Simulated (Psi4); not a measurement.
## C2H8Si (charge +1): energy and gradient calculation (part 1 of 2)

- system: C2H8Si, charge +1, multiplicity 2
- method: BHLYP/def2-SVP, UKS (Psi4 1.11)

The geometry is that of the parent species in another charge or spin state. The geometry comes from this level: PBE0-D4/def2-TZVP.

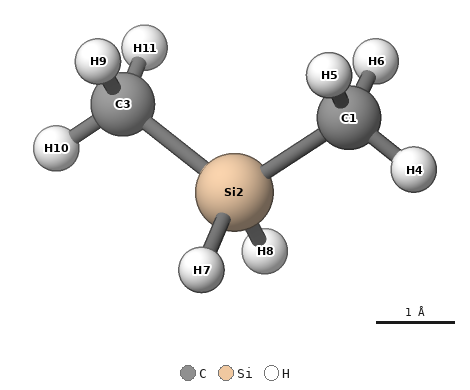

Fig. 1: The structure (ball-and-stick view, seen at a tilt; atoms are numbered from 1 in the order of the input). Bond lengths as drawn: C–H 1.09 Å, C–Si 1.87 Å and H–Si 1.49 Å.

Results in brief

| quantity | value |
| --- | --- |
| outcome | converged |
| total energy | −369.901350 hartree |
| basis functions | 86 |
| largest force | 5.276 eV/Å |
| ⟨S²⟩ | 0.769 |
| hardware | 1 thread of Intel Xeon (Granite Rapids), 16 GiB of memory available, shared host |
| wall time | 36 s |
| peak memory | 0.98 GiB |

The input (calc.inp)
```
memory 1600 mb

molecule {
  1 2
  C     -1.050200     0.967200    -0.661200
  Si    -0.309200    -0.653200    -0.087600
  C      1.346600    -0.392300     0.745700
  H     -2.015800     0.806900    -1.146100
  H     -0.391700     1.464600    -1.377800
  H     -1.204900     1.644900     0.182100
  H     -0.139900    -1.564200    -1.256100
  H     -1.245100    -1.319300     0.863300
  H      2.058200     0.075200     0.060400
  H      1.772600    -1.342000     1.077400
  H      1.244800     0.255200     1.620300
  symmetry c1
}

set {
  basis def2-SVP
  reference uks
  puream true
  e_convergence 1e-09
  d_convergence 1e-08
  scf_type pk
  dft_radial_points 99
  dft_spherical_points 590
  maxiter 200
}

energy_value, wavefunction = gradient("bhhlyp", return_wfn=True)
oeprop(wavefunction, "WIBERG_LOWDIN_INDICES", "QUADRUPOLE", "LOWDIN_CHARGES", title="BHHLYP")
print_variables()
```

Launch command:
```bash
psi4 -n 1 calc.inp calc.out
```

The program's output
```
Psi4 1.11 release

gradient() will perform analytic gradient computation.

   => Loading Basis Set <=

    Name: DEF2-SVP
    Role: ORBITAL
    Keyword: BASIS

         ---------------------------------------------------------
                                   SCF
                              UKS Reference
                        1 Threads,   1525 MiB Core
         ---------------------------------------------------------

  ==> Geometry <==

    Molecular point group: c1
    Full point group: C1

    Geometry (in Angstrom), charge = 1, multiplicity = 2:

       Center              X                  Y                   Z               Mass
    ------------   -----------------  -----------------  -----------------  -----------------
         C           -0.966674129046     1.156313111742    -0.637663923824    12.000000000000
         SI          -0.225674129046    -0.464086888258    -0.064063923824    27.976926534650
         C            1.430125870954    -0.203186888258     0.769236076176    12.000000000000
         H           -1.932274129046     0.996013111742    -1.122563923824     1.007825032230
         H           -0.308174129046     1.653713111742    -1.354263923824     1.007825032230
         H           -1.121374129046     1.834013111742     0.205636076176     1.007825032230
         H           -0.056374129046    -1.375086888258    -1.232563923824     1.007825032230
         H           -1.161574129046    -1.130186888258     0.886836076176     1.007825032230
         H            2.141725870954     0.264313111742     0.083936076176     1.007825032230
         H            1.856125870954    -1.152886888258     1.100936076176     1.007825032230
         H            1.328325870954     0.444313111742     1.643836076176     1.007825032230

  Running in c1 symmetry.

  Rotational constants: A =      0.56144  B =      0.19688  C =      0.16283 [cm^-1]
  Rotational constants: A =  16831.47247  B =   5902.31156  C =   4881.57153 [MHz]
  Nuclear repulsion =  114.158504220796615

  Charge       = 1
  Multiplicity = 2
  Electrons    = 33
  Nalpha       = 17
  Nbeta        = 16

  ==> Algorithm <==

  SCF Algorithm Type is PK.
  DIIS enabled.
  MOM disabled.
  Fractional occupation disabled.
  Guess Type is SAD.
  Energy threshold   = 1.00e-09
  Density threshold  = 1.00e-08
  Integral threshold = 1.00e-12

  ==> Primary Basis <==

  Basis Set: DEF2-SVP
    Blend: DEF2-SVP
    Number of shells: 44
    Number of basis functions: 86
    Number of Cartesian functions: 89
    Spherical Harmonics?: true
    Max angular momentum: 2

  ==> DFT Potential <==

   => LibXC <=

    Version 7.1.2

   => Composite Functional: BHANDHLYP <=

    BHandHLYP Hyb-GGA Exchange-Correlation Functional

    Defined through Gaussian implementation.

    Deriv               =              1
    GGA                 =           TRUE
    Meta                =          FALSE

    Exchange Hybrid     =           TRUE
    MP2 Hybrid          =          FALSE

   => Exchange Functionals <=

    0.5000         Becke 88

   => Exact (HF) Exchange <=

    0.5000               HF

   => Correlation Functionals <=

    1.0000   Lee, Yang & Parr

   => LibXC Density Thresholds  <==

    XC_HYB_GGA_XC_BHANDHLYP:  1.00E-15

   => Molecular Quadrature <=

    Radial Scheme          =       TREUTLER
    Pruning Scheme         =           NONE
    Nuclear Scheme         =       TREUTLER

    Blocking Scheme        =         OCTREE
    BS radius alpha        =              1
    Pruning alpha          =              1
    Radial Points          =             99
    Spherical Points       =            590
    Total Points           =         607572
    Total Blocks           =           4285
    Max Points             =            256
    Max Functions          =             86
    Weights Tolerance      =       1.00E-15

  ==> Integral Setup <==

  Using in-core PK algorithm.
   Calculation information:
      Number of atoms:                  11
      Number of AO shells:              44
      Number of primitives:             82
      Number of atomic orbitals:        89
      Number of basis functions:        86

      Integral cutoff                 1.00e-12
      Number of threads:                 1

  Performing in-core PK
  Using 13998822 doubles for integral storage.
  We computed 473562 shell quartets total.
  Whereas there are 490545 unique shell quartets.

  ==> DiskJK: Disk-Based J/K Matrices <==

    J tasked:                  Yes
    K tasked:                  Yes
    wK tasked:                  No
    Memory [MiB]:              417
    Schwarz Cutoff:          1E-12

  Cached 50.0% of DFT collocation blocks in 0.607 [GiB].

  Minimum eigenvalue in the overlap matrix is 5.7677089208E-03.
  Reciprocal condition number of the overlap matrix is 1.0251136920E-03.
    Using symmetric orthogonalization.

  ==> Pre-Iterations <==

  SCF Guess: Superposition of Atomic Densities via on-the-fly atomic UHF (no occupation information).

   -------------------------
    Irrep   Nso     Nmo
   -------------------------
     A         86      86
   -------------------------
    Total      86      86
   -------------------------

  ==> Iterations <==

                        Total Energy        Delta E     RMS |[F,P]|

   @UKS iter SAD:  -369.67112784742000   -3.69671e+02   0.00000e+00
   @UKS iter   1:  -369.67480316136658   -3.67531e-03   7.44613e-03 DIIS/ADIIS
   @UKS iter   2:  -369.62050994284164    5.42932e-02   7.85679e-03 DIIS/ADIIS
   @UKS iter   3:  -369.88663138935954   -2.66121e-01   1.45434e-03 DIIS/ADIIS
   @UKS iter   4:  -369.89981261156879   -1.31812e-02   4.28617e-04 DIIS/ADIIS
   @UKS iter   5:  -369.90118284612066   -1.37023e-03   1.29678e-04 DIIS/ADIIS
   @UKS iter   6:  -369.90133258210165   -1.49736e-04   3.76774e-05 DIIS
   @UKS iter   7:  -369.90134878253394   -1.62004e-05   9.90348e-06 DIIS
   @UKS iter   8:  -369.90134977062053   -9.88087e-07   3.41062e-06 DIIS
   @UKS iter   9:  -369.90134997528543   -2.04665e-07   1.28231e-06 DIIS
   @UKS iter  10:  -369.90135005486729   -7.95819e-08   9.00344e-07 DIIS
   @UKS iter  11:  -369.90135010699208   -5.21248e-08   8.80463e-07 DIIS
   @UKS iter  12:  -369.90135011673959   -9.74751e-09   8.85112e-07 DIIS
   @UKS iter  13:  -369.90134989516361    2.21576e-07   4.64166e-07 DIIS
   @UKS iter  14:  -369.90134983848799    5.66756e-08   1.02062e-07 DIIS
   @UKS iter  15:  -369.90134983809440    3.93584e-10   6.34007e-08 DIIS
   @UKS iter  16:  -369.90134983817467   -8.02629e-11   2.59718e-08 DIIS
   @UKS iter  17:  -369.90134983820934   -3.46745e-11   2.45575e-08 DIIS
   @UKS iter  18:  -369.90134983823606   -2.67164e-11   2.47843e-08 DIIS
   @UKS iter  19:  -369.90134983813670    9.93623e-11   2.21507e-08 DIIS
   @UKS iter  20:  -369.90134983782588    3.10820e-10   1.35974e-08 DIIS
   @UKS iter  21:  -369.90134983771827    1.07605e-10   4.26829e-09 DIIS
  Energy and wave function converged.

  ==> Post-Iterations <==

   Electrons on quadrature grid:
      Nalpha   =   17.0000008761 ; deviation = 8.761e-07
      Nbeta    =   16.0000012332 ; deviation = 1.233e-06
      Ntotal   =   33.0000021093 ; deviation = 2.109e-06

   @Spin Contamination Metric:   1.933907440E-02
   @S^2 Expected:                7.500000000E-01
   @S^2 Observed:                7.693390744E-01
   @S   Expected:                5.000000000E-01
   @S   Observed:                5.000000000E-01

    Orbital Energies [Eh]
    ---------------------

    Alpha Occupied:

       1A    -67.389001     2A    -10.778036     3A    -10.778002
       4A     -5.869258     5A     -4.141306     6A     -4.133839
       7A     -4.132561     8A     -1.018748     9A     -0.978934
      10A     -0.857741    11A     -0.745091    12A     -0.678867
      13A     -0.663048    14A     -0.660890    15A     -0.659330
      16A     -0.622117    17A     -0.582812

    Alpha Virtual:

      18A     -0.128328    19A     -0.120632    20A     -0.105430
      21A     -0.067371    22A     -0.041511    23A     -0.015073
      24A     -0.010602    25A      0.003522    26A      0.010071
      27A      0.022857    28A      0.119917    29A      0.124377
      30A      0.182692    31A      0.202739    32A      0.207453
      33A      0.255587    34A      0.373816    35A      0.379218
      36A      0.384000    37A      0.425971    38A      0.450629
      39A      0.451584    40A      0.470275    41A      0.471497
      42A      0.549465    43A      0.552424    44A      0.577229
      45A      0.578190    46A      0.586713    47A      0.593446
      48A      0.707229    49A      0.710862    50A      0.746426
      51A      0.763197    52A      0.804616    53A      1.076948
      54A      1.077507    55A      1.102832    56A      1.192388
      57A      1.332772    58A      1.354553    59A      1.429162
      60A      1.440896    61A      1.441114    62A      1.487371
      63A      1.626931    64A      1.655242    65A      1.675210
      66A      1.700787    67A      1.707090    68A      1.815576
      69A      1.835877    70A      1.854175    71A      1.854962
      72A      1.914183    73A      1.916228    74A      1.971552
      75A      2.166728    76A      2.182234    77A      2.338876
      78A      2.359478    79A      2.368502    80A      2.388868
      81A      2.617260    82A      2.625019    83A      2.843489
      84A      2.846652    85A      2.848530    86A      2.875233

    Beta Occupied:

       1A    -67.388433     2A    -10.777765     3A    -10.777731
       4A     -5.868914     5A     -4.135713     6A     -4.135121
       7A     -4.132372     8A     -1.010684     9A     -0.974525
      10A     -0.793446    11A     -0.676957    12A     -0.674765
      13A     -0.656894    14A     -0.646812    15A     -0.590963
      16A     -0.582868

    Beta Virtual:

      17A     -0.471304    18A     -0.118269    19A     -0.116186
      20A     -0.083453    21A     -0.053969    22A     -0.033757
      23A     -0.013851    24A     -0.008521    25A      0.004221
      26A      0.013278    27A      0.023444    28A      0.135144
      29A      0.150398    30A      0.183722    31A      0.213977
      32A      0.222378    33A      0.256316    34A      0.379398
      35A      0.386442    36A      0.395975    37A      0.431780
      38A      0.453086    39A      0.453622    40A      0.481291
      41A      0.483810    42A      0.554844    43A      0.557838
      44A      0.578384    45A      0.578653    46A      0.591065
      47A      0.594761    48A      0.727841    49A      0.745273
      50A      0.752787    51A      0.776505    52A      0.806691
      53A      1.083992    54A      1.087983    55A      1.130120
      56A      1.193842    57A      1.369208    58A      1.400905
      59A      1.444243    60A      1.444335    61A      1.478720
      62A      1.536286    63A      1.630100    64A      1.658445
      65A      1.678648    66A      1.704157    67A      1.718259
      68A      1.817436    69A      1.842185    70A      1.855722
      71A      1.891978    72A      1.919145    73A      1.919724
      74A      2.016424    75A      2.169633    76A      2.183700
      77A      2.341053    78A      2.360969    79A      2.370023
      80A      2.391830    81A      2.619875    82A      2.627467
      83A      2.846967    84A      2.849619    85A      2.850085
      86A      2.876210

    Final Occupation by Irrep:
              A
    DOCC [    16 ]
    SOCC [     1 ]
    NA   [    17 ]
    NB   [    16 ]

  @UKS Final Energy:  -369.90134983771827

   => Energetics <=

    Nuclear Repulsion Energy =            114.1585042207966154
    One-Electron Energy =                -726.8837259465487932
    Two-Electron Energy =                 260.5736044758273238
    DFT Exchange-Correlation Energy =     -17.7497325877934813
    Empirical Dispersion Energy =           0.0000000000000000
    VV10 Nonlocal Energy =                  0.0000000000000000
    Total Energy =                       -369.9013498377182714

  UHF NO Occupations:
  HONO-2 :   15  A 1.9992646
  HONO-1 :   16  A 1.9912100
  HONO-0 :   17  A 1.0000000
  LUNO+0 :   18  A 0.0087900
  LUNO+1 :   19  A 0.0007354
  LUNO+2 :   20  A 0.0000628
  LUNO+3 :   21  A 0.0000586

Computation Completed

Properties will be evaluated at   0.000000,   0.000000,   0.000000 [a0]

Properties computed using the SCF density matrix

 Multipole Moments:

 ------------------------------------------------------------------------------------
     Multipole            Electronic (a.u.)      Nuclear  (a.u.)        Total (a.u.)
 ------------------------------------------------------------------------------------

 L = 1.  Multiply by 2.5417464519 to convert [e a0] to [Debye]
 Dipole X            :         -1.0185834            0.6948138           -0.3237696
 Dipole Y            :         -2.0939221            1.4281526           -0.6657696
 Dipole Z            :         -0.2889916            0.1971487           -0.0918430
 Magnitude           :                                                    0.7459967

 ------------------------------------------------------------------------------------

	total time  =         31 seconds =       0.52 minutes

         ------------------------------------------------------------
                                   SCF GRAD
         ------------------------------------------------------------

  ==> Geometry <==

    Molecular point group: c1
    Full point group: C1

    Geometry (in Angstrom), charge = 1, multiplicity = 2:

       Center              X                  Y                   Z               Mass
    ------------   -----------------  -----------------  -----------------  -----------------
         C           -0.966674129046     1.156313111742    -0.637663923824    12.000000000000
         SI          -0.225674129046    -0.464086888258    -0.064063923824    27.976926534650
         C            1.430125870954    -0.203186888258     0.769236076176    12.000000000000
         H           -1.932274129046     0.996013111742    -1.122563923824     1.007825032230
         H           -0.308174129046     1.653713111742    -1.354263923824     1.007825032230
         H           -1.121374129046     1.834013111742     0.205636076176     1.007825032230
         H           -0.056374129046    -1.375086888258    -1.232563923824     1.007825032230
         H           -1.161574129046    -1.130186888258     0.886836076176     1.007825032230
         H            2.141725870954     0.264313111742     0.083936076176     1.007825032230
         H            1.856125870954    -1.152886888258     1.100936076176     1.007825032230
         H            1.328325870954     0.444313111742     1.643836076176     1.007825032230

  Nuclear repulsion =  114.158504220796615

  ==> Basis Set <==

  Basis Set: DEF2-SVP
    Blend: DEF2-SVP
    Number of shells: 44
    Number of basis functions: 86
    Number of Cartesian functions: 89
    Spherical Harmonics?: true
    Max angular momentum: 2

  ==> DirectJKGrad: Integral-Direct SCF Gradients <==
```
